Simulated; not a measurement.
**GdCu5: single-point calculation (part 1 of 2)**

System: GdCu5 (P6/mmm, 18 atoms in the cell).
Method: DFT, RPBE, plane waves, PAW, Ueff = 6 eV on Cu d, spin-polarised.

The structure was built on a prototype by a generator; it need not be a known phase. Figures and captions count atoms from 1; the log counts them from 0 in places.

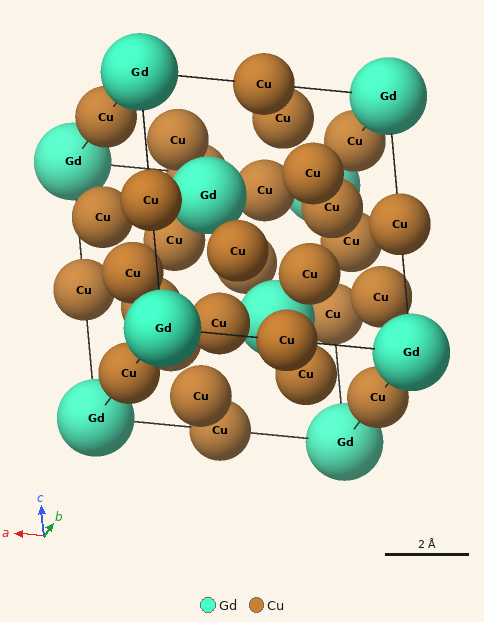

Figure 1. The structure (spheres-only view of the cell of the calculation, seen at an oblique angle). An atom can appear more than once, as a periodic image.

## Input
```yaml
crystal:
  lattice:
    - [4.9803347558, 0.0, 4.0244189853]
    - [-2.4901673779, 4.3130964178, 4.0244189853]
    - [-2.4901673779, -4.3130964178, 4.0244189853]
  atoms:
    - { symbol: Gd, position: [0.6666666667, 0.6666666667, 0.6666666667], spin: 7.66 }
    - { symbol: Gd, position: [0.0, 0.0, 0.0], spin: 7.66 }
    - { symbol: Gd, position: [0.3333333333, 0.3333333333, 0.3333333333], spin: 7.66 }
    - { symbol: Cu, position: [1.0, 0.3333333333, 0.6666666667] }
    - { symbol: Cu, position: [0.3333333333, 0.6666666667, 1.0] }
    - { symbol: Cu, position: [0.6666666667, 0.0, 0.3333333333] }
    - { symbol: Cu, position: [0.3333333333, 1.0, 0.6666666667] }
    - { symbol: Cu, position: [0.6666666667, 0.3333333333, 1.0] }
    - { symbol: Cu, position: [0.0, 0.6666666667, 0.3333333333] }
    - { symbol: Cu, position: [0.1666666667, 0.6666666667, 0.6666666667] }
    - { symbol: Cu, position: [0.5, 0.0, 1.0] }
    - { symbol: Cu, position: [0.8333333333, 0.3333333333, 0.3333333333] }
    - { symbol: Cu, position: [0.3333333333, 0.3333333333, 0.8333333333] }
    - { symbol: Cu, position: [0.6666666667, 0.6666666667, 0.1666666667] }
    - { symbol: Cu, position: [0.0, 0.0, 0.5] }
    - { symbol: Cu, position: [0.0, 0.5, 1.0] }
    - { symbol: Cu, position: [0.3333333333, 0.8333333333, 0.3333333333] }
    - { symbol: Cu, position: [0.6666666667, 0.1666666667, 0.6666666667] }
basis:
  xc_grid: 2
kpoints:
  mp_grid: { grid: [3, 3, 3], shift: [0.0, 0.0, 0.0] }
hamiltonian:
  xc: rpbe
  hubbard: { sites: [{ species: Cu, l: d, u_eff: 6.0 }], double_counting: fll }
scf:
  occupations: { method: gaussian, width: 0.05 }
  lower_state_search: "off"
output:
  forces: true
  eigenvalues: true
  stress: true
magnetization:
  spin_polarized: true
```

Machine: 8 threads of Arm Neoverse V2, 24 GiB of memory available, shared host.

Run as:
```bash
dft run input.yaml --threads 8 --pin off --max-ram 14336MiB --backend cpu --events-out ev --progress --plain --runs-dir out
```

## Log
```
Gd: projections on atomic orbitals take those of the free atom [Kr 4d10] 4f7 5s2 5p6 5d1 6s2, of charge +0.00 (hamiltonian.pseudopotentials.projection_atoms); the dataset's partial waves leave at most 2.5e-4 of an orbital's norm unspanned inside its sphere
Cu: projections on atomic orbitals take those of the free atom [Ne] 3s2 3p6 3d10 4s1, of charge +0.00 (hamiltonian.pseudopotentials.projection_atoms); the dataset's partial waves leave at most 2.0e-6 of an orbital's norm unspanned inside its sphere
Engine: dft, aarch64-unknown-linux-gnu
Pseudopotentials: kind: paw
Pseudopotential: Gd, paw, valence charge 18, recommended cutoff 420 eV (normal), Gd.paw
Pseudopotential: Cu, paw, valence charge 19, recommended cutoff 420 eV (normal), Cu.paw
Functional definition: RPBE
  parameter kappa = 0.804
  parameter beta = 0.06672455060314922
  exchange = rpbe_x(kappa = kappa, mu = beta*pi^2/3)
  correlation = pbe_c(beta = beta)
Crystal: 18 atoms, lattice volume = 259.342 Å³
Basis set: ecut = 420 eV, 5053 PW (Γ), exchange–correlation on 90×90×90 points (8 copies of the dense FFT grid, shifted against one another)
Bands: 218, of which v1, the nominal top of the filled ones, is band 170 counted from 1 (169 counted from 0)
Symmetry: 36 space group operations
Space group: P6/mmm (ITA 191), of the structure as read, at distance tolerance 6.4e-5 Å
Magnetic group: BNS 191.233 (UNI 1463), of the structure as read, at distance tolerance 6.4e-5 Å
k-points: 6 of 27
Non-local potential: Gd, projectors of the file, l = 0: 3, l = 1: 2, l = 2: 2, l = 3: 3
Non-local potential: Cu, projectors of the file, l = 0: 3, l = 1: 2, l = 2: 3, l = 3: 1
PAW form: soft (Blöchl's): semilocal exchange-correlation on the pseudo side does not see the compensation charge
PAW frozen core: Gd, regenerated for the run's functional, and the local potential with it (the file was generated under x = pbe(κ = 0.804, μ = 0.2195149727645171), c = pbe(β = 0.06672455060314922))
PAW frozen core: Cu, regenerated for the run's functional, and the local potential with it (the file was generated under x = pbe(κ = 0.804, μ = 0.2195149727645171), c = pbe(β = 0.06672455060314922))
PAW one-centre angular grid: Gd, 590 points (default); XC on 64 Gauss nodes
PAW one-centre angular grid: Cu, 590 points (default); XC on 64 Gauss nodes
Initial density: superposition of atomic densities (chi_scale 0.1, normalization cell, long waves kept (reshape's long-wave potential 0.00 eV rms))
Starting moments: Σ|m| = 22.98 μB on 3 of 18 sites
Initial wavefunctions: pseudopotential atomic-orbital guess
Functional: x = rpbe, c = pbe(β = 0.06672455060314922)
SCF iter   1: F=—  HF=-127516.410352 eV  |F-HF|=—  |Δ(HF+E_count)|=         —  Δρ=5.61e-1 (↑3.05e-1 ↓5.61e-1)  dr2=1.93e3  dr2_m=9.22e1  M=0.704 μB ∫|m|=4.095 μB  β_m=0.02  ethr=3.10e-3  ⟨swp⟩=4.2  Hψ=7706  notcnv=0  defer=186
Mixer restart at iter 1: flushing history
preconditioner: auto → Kerker (q_TF=auto, 2.853 Å⁻¹)  [metal: Δε(μ)=0.003 eV  Ē_g=9.376 eV  σ=0.050 eV  W_gap=0.03  n_scr=92 (ndim 8)  ℏωp=33.7 eV  f_vac=0.000  D(μ)=18.17/eV (n_scr^D=202)]
spin=Collinear: Kerker preconditioning applied to the charge; magnetization (m = ρ↑ − ρ↓) channel mixes plain (no charge-response kernel on spin).
SCF iter   2: F=—  HF=-127489.306007 eV  |F-HF|=—  |Δ(HF+E_count)|=    2.71e1  Δρ=1.91e-1 (↑1.91e-1 ↓1.46e-1)  dr2=2.32e2  dr2_m=1.48e1  M=16.403 μB ∫|m|=17.847 μB  β_m=0.11  ethr=3.10e-3  ⟨swp⟩=2.6  Hψ=3794  notcnv=0  defer=400
Mixer restart at iter 2: flushing history
SCF iter   3: F=—  HF=-127482.108615 eV  |F-HF|=—  |Δ(HF+E_count)|=    7.20e0  Δρ=1.86e-1 (↑1.28e-1 ↓1.86e-1)  dr2=4.03e1  dr2_m=4.79e1  M=24.033 μB ∫|m|=24.184 μB  β_m=0.25  ethr=3.10e-3  ⟨swp⟩=2.6  Hψ=4382  notcnv=0  defer=393
Mixer restart at iter 3: flushing history
SCF iter   4: F=—  HF=-127478.589279 eV  |F-HF|=—  |Δ(HF+E_count)|=    3.52e0  Δρ=1.46e-1 (↑9.96e-2 ↓1.46e-1)  dr2=2.87e1  dr2_m=2.85e1  M=23.623 μB ∫|m|=23.795 μB  β_m=0.44  ethr=3.10e-3  ⟨swp⟩=2.9  Hψ=4666  notcnv=0  defer=367
Mixer restart at iter 4: flushing history
SCF iter   5: F=—  HF=-127474.065655 eV  |F-HF|=—  |Δ(HF+E_count)|=    4.52e0  Δρ=8.77e-2 (↑6.16e-2 ↓8.77e-2)  dr2=1.66e1  dr2_m=9.19e0  M=22.927 μB ∫|m|=23.072 μB  β_m=1.00  ethr=3.10e-3  ⟨swp⟩=2.6  Hψ=4103  notcnv=0  defer=370
SCF iter   6: F=—  HF=-127469.062478 eV  |F-HF|=—  |Δ(HF+E_count)|=    5.00e0  Δρ=2.21e-2 (↑1.24e-2 ↓2.21e-2)  dr2=2.24e0  dr2_m=1.43e-1  M=22.462 μB ∫|m|=22.595 μB  β_m=0.30  ethr=3.10e-3  ⟨swp⟩=2.7  Hψ=4449  notcnv=0  defer=379
Mixer restart at iter 6: flushing history
spin-set hold released at iteration 6 (site moments contracting): the magnetisation degrees of freedom join the quasi-Newton model from the next iteration; the mixer history was flushed
SCF iter   7: F=—  HF=-127473.971589 eV  |F-HF|=—  |Δ(HF+E_count)|=    4.91e0  Δρ=1.07e-2 (↑9.23e-3 ↓1.07e-2)  dr2=1.15e0  dr2_m=1.91e-2  M=22.139 μB ∫|m|=22.244 μB  β_m=0.61  ethr=6.61e-4  ⟨swp⟩=2.5  Hψ=3852  notcnv=0  defer=379
SCF iter   8: F=—  HF=-127480.271283 eV  |F-HF|=—  |Δ(HF+E_count)|=    6.30e0  Δρ=2.60e-2 (↑1.68e-2 ↓2.60e-2)  dr2=3.90e0  dr2_m=7.42e-2  M=22.296 μB ∫|m|=22.440 μB  β_m=0.48  ethr=3.41e-4  ⟨swp⟩=3.9  Hψ=5985  notcnv=0  defer=376
SCF iter   9: F=—  HF=-127478.883323 eV  |F-HF|=—  |Δ(HF+E_count)|=    1.39e0  Δρ=1.54e-2 (↑3.98e-3 ↓1.54e-2)  dr2=7.80e-1  dr2_m=1.10e-1  M=22.336 μB ∫|m|=22.479 μB  β_m=0.74  ethr=3.41e-4  ⟨swp⟩=3.8  Hψ=5555  notcnv=0  defer=374
SCF iter  10: F=—  HF=-127478.849259 eV  |F-HF|=—  |Δ(HF+E_count)|=   3.41e-2  Δρ=1.02e-2 (↑4.15e-3 ↓1.02e-2)  dr2=4.55e-1  dr2_m=3.97e-2  M=22.296 μB ∫|m|=22.439 μB  β_m=0.87  ethr=2.30e-4  ⟨swp⟩=2.5  Hψ=3165  notcnv=0  defer=374
SCF iter  11: F=—  HF=-127478.796356 eV  |F-HF|=—  |Δ(HF+E_count)|=   5.29e-2  Δρ=5.98e-3 (↑5.52e-3 ↓5.98e-3)  dr2=1.65e-1  dr2_m=1.52e-3  M=22.312 μB ∫|m|=22.443 μB  β_m=0.62  ethr=1.34e-4  ⟨swp⟩=2.8  Hψ=3876  notcnv=0  defer=381
SCF iter  12: F=—  HF=-127478.754607 eV  |F-HF|=—  |Δ(HF+E_count)|=   4.17e-2  Δρ=2.08e-3 (↑6.91e-4 ↓2.08e-3)  dr2=2.29e-2  dr2_m=1.62e-3  M=22.265 μB ∫|m|=22.399 μB  β_m=0.62  ethr=4.86e-5  ⟨swp⟩=2.2  Hψ=4476  notcnv=0  defer=384
SCF iter  13: F=—  HF=-127478.751776 eV  |F-HF|=—  |Δ(HF+E_count)|=   2.83e-3  Δρ=7.39e-4 (↑3.80e-4 ↓7.39e-4)  dr2=2.81e-3  dr2_m=2.34e-4  M=22.251 μB ∫|m|=22.380 μB  β_m=0.57  ethr=6.74e-6  ⟨swp⟩=2.0  Hψ=3662  notcnv=0  defer=384
SCF iter  14: F=—  HF=-127478.751293 eV  |F-HF|=—  |Δ(HF+E_count)|=   4.83e-4  Δρ=2.95e-4 (↑2.51e-4 ↓2.95e-4)  dr2=5.16e-4  dr2_m=4.03e-6  M=22.229 μB ∫|m|=22.357 μB  β_m=0.57  ethr=8.28e-7  ⟨swp⟩=2.0  Hψ=3642  notcnv=0  defer=384
SCF iter  15: F=—  HF=-127478.751247 eV  |F-HF|=—  |Δ(HF+E_count)|=   4.52e-5  Δρ=1.39e-4 (↑1.01e-4 ↓1.39e-4)  dr2=1.25e-4  dr2_m=8.13e-6  M=22.230 μB ∫|m|=22.358 μB  β_m=0.78  ethr=1.52e-7  ⟨swp⟩=2.0  Hψ=3955  notcnv=0  defer=384
SCF iter  16: F=—  HF=-127478.751223 eV  |F-HF|=—  |Δ(HF+E_count)|=   2.41e-5  Δρ=4.53e-5 (↑3.62e-5 ↓4.53e-5)  dr2=1.35e-5  dr2_m=2.20e-7  M=22.225 μB ∫|m|=22.353 μB  β_m=0.89  ethr=3.70e-8  ⟨swp⟩=2.0  Hψ=3716  notcnv=0  defer=384
SCF iter  17: F=—  HF=-127478.750976 eV  |F-HF|=—  |Δ(HF+E_count)|=   2.48e-4  Δρ=1.38e-5 (↑1.38e-5 ↓1.26e-5)  dr2=2.05e-6  dr2_m=7.00e-8  M=22.224 μB ∫|m|=22.352 μB  β_m=0.81  ethr=3.98e-9  ⟨swp⟩=2.0  Hψ=4147  notcnv=0  defer=384
SCF iter  18: F=—  HF=-127478.750975 eV  |F-HF|=—  |Δ(HF+E_count)|=   2.79e-7  Δρ=1.79e-5 (↑4.41e-6 ↓1.79e-5)  dr2=1.09e-6  dr2_m=1.56e-7  M=22.225 μB ∫|m|=22.353 μB  β_m=0.90  ethr=6.05e-10  ⟨swp⟩=2.0  Hψ=3769  notcnv=0  defer=384
SCF iter  19: F=—  HF=-127478.750975 eV  |F-HF|=—  |Δ(HF+E_count)|=   1.29e-7  Δρ=3.79e-6 (↑3.79e-6 ↓3.24e-6)  dr2=1.47e-7  dr2_m=2.06e-9  M=22.224 μB ∫|m|=22.352 μB  β_m=0.84  ethr=3.22e-10  ⟨swp⟩=2.0  Hψ=3698  notcnv=0  defer=384
SCF iter  20: F=-127478.750975 eV  HF=-127478.750975 eV  |F-HF|=4.36e-8  |Δ(HF+E_count)|=   5.91e-8  Δρ=1.93e-6 (↑1.85e-6 ↓1.93e-6)  dr2=2.31e-8  dr2_m=3.83e-11  M=22.224 μB ∫|m|=22.352 μB  ethr=2.95e-11  ⟨swp⟩=10.3  Hψ=12795  notcnv=0
SCF 1 converged in 20 iterations: F = -127478.750975 eV  dr2 = 2.31e-8
  greatest PAW one-centre occupation: 1.000 electrons in one spin orbital (limit 2), on the Cu atom at site 17 (counted from 0), in its partial waves of l = 0
```

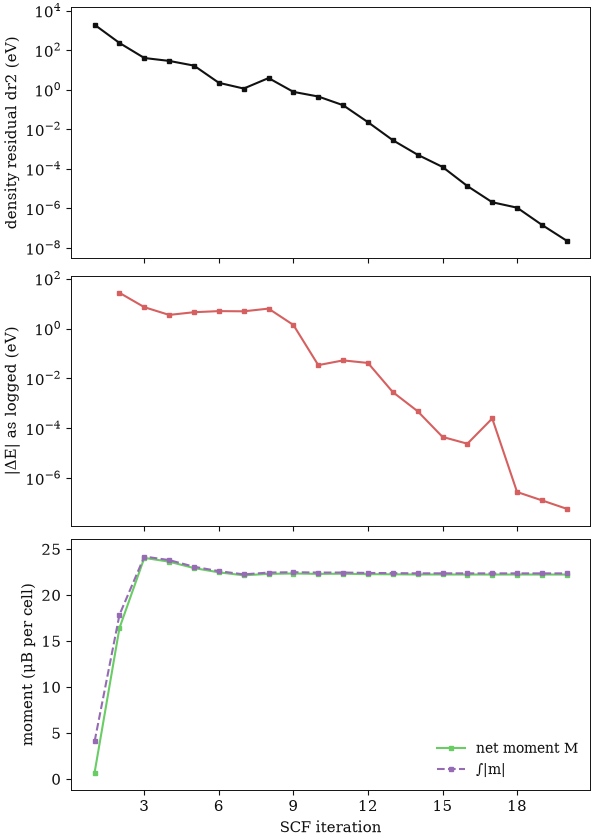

Figure 2. Convergence of the self-consistent field: density residual dr2, size of the energy change and magnetic moment against the SCF iteration. The residual comes down, with one marked jump up, by a factor of about 3, at step 8. The net moment goes from 0.7 to 22.2 μB per cell.

```
SCF converged after 20 iterations
Magnetization: 22.2243 μB (180.6122 up, 158.3878 down)
Absolute magnetization: 22.3681 μB (∫|ρ↑−ρ↓|, with the PAW one-centre terms)
Spin contamination: 0.1341 ħ² per cell (⟨S²⟩ above its minimum at these occupations)
Per-site moments (μB) at R_I (Å): [(7.003505510231781, 1.1861015149050884), (7.00350551023178, 1.1861015149050884), (7.0035055102317765, 1.1861015149050882), (0.01710416900899425, 1.020132173952585), (0.017104169008994332, 1.0201321739525853), (0.017104169008994, 1.020132173952585), (0.01710416900899376, 1.020132173952585), (0.017104169008994172, 1.0201321739525853), (0.017104169008993832, 1.020132173952585), (0.02022664043617589, 1.0201321739525853), (0.020226640436176446, 1.0201321739525853), (0.02022664043617456, 1.020132173952585), (0.020226640436172453, 1.0201321739525853), (0.020226640436173792, 1.0201321739525853), (0.020226640436174382, 1.0201321739525853), (0.02022664043617506, 1.0201321739525853), (0.02022664043617418, 1.020132173952585), (0.020226640436175277, 1.0201321739525853)]
Free energy (F): -127478.750975 eV
Harris-Foulkes:  -127478.750975 eV  (|F-HF|=4.36e-8)
Internal energy: -127478.736310 eV  (E = F + TS)
E sigma→0 (E₀):  -127478.743643 eV
Entropy (-TS):   -0.014665 eV (-0.815 meV/atom)
Fermi energy:    16.230869 eV
--- Per-component energies (eV) ---
  E_band       = -5651.935668
  E_kinetic    = 5742.999696
  E_local      = -73350.048515  (includes V_loc(G=0)·N_el)
  E_nonlocal   = 6778.767073
  E_hartree    = 32649.914245
  E_xc         = -2050.016093
  E_vxc        = -2496.891252  (∫ρ·V_xc dr)
  E_hubbard    = 6.841843  (on-site DFT+U / exact-exchange correction)
  E_vhub       = -429.365302  (the Hubbard potential's part of the band-sum identity)
  E_paw        = -44466.237311  (= ΣΔE_a)
  E_vpaw       = -7197.281739  (= ΣTr[D̂ρ^β])
  E_aug_tail   = 0.004602  (compensation charges beyond the density's cutoff)
  E_ewald      = -52789.923360
  E_core_change = -1.038490  (= ΣΔE_core)
  E_smearing   = -0.014665  (= −TS)
  E_closure    = -0.000000  (closes the sum)
  Σ components = -127478.750975   (vs F -127478.750975, Δ=0.00e0)
--- Forces (eV/Å), atoms counted from 1 ---
  atom   1  Gd     0.00000000    -0.00000000    -0.00000000
  atom   2  Gd    -0.00000000     0.00000000     0.00000000
  atom   3  Gd     0.00000000     0.00000000     0.00000000
  atom   4  Cu    -0.00000000    -0.00000000     0.00000000
  atom   5  Cu    -0.00000000    -0.00000000     0.00000000
  atom   6  Cu    -0.00000000    -0.00000000     0.00000000
  atom   7  Cu     0.00000000     0.00000000    -0.00000000
  atom   8  Cu     0.00000000    -0.00000000    -0.00000000
  atom   9  Cu     0.00000000     0.00000000    -0.00000000
  atom  10  Cu    -0.00000000     0.00000000    -0.00000000
  atom  11  Cu     0.00000000     0.00000000     0.00000000
  atom  12  Cu     0.00000000     0.00000000     0.00000000
  atom  13  Cu     0.00000000    -0.00000000    -0.00000000
  atom  14  Cu     0.00000000    -0.00000000    -0.00000000
  atom  15  Cu    -0.00000000     0.00000000    -0.00000000
  atom  16  Cu     0.00000000     0.00000000     0.00000000
  atom  17  Cu     0.00000000     0.00000000     0.00000000
  atom  18  Cu     0.00000000     0.00000000     0.00000000
  max |Σ_I F_I| component: 2.41e-19 eV/Å
--- Stress (GPa, compression-positive) ---
       14.511225       0.000000      -0.000000
        0.000000      14.511225      -0.000000
       -0.000000      -0.000000      14.194708
  P = ⅓ Tr σ = 14.4057 GPa (144.057 kbar)
--- Band table (eV; the first three rows and the last of 12) ---
```

Timing: the run behind this (18 atoms in its input) took 16 s of wall time on 8 threads of Arm Neoverse V2. The machine was shared with other jobs. The program was a development build.
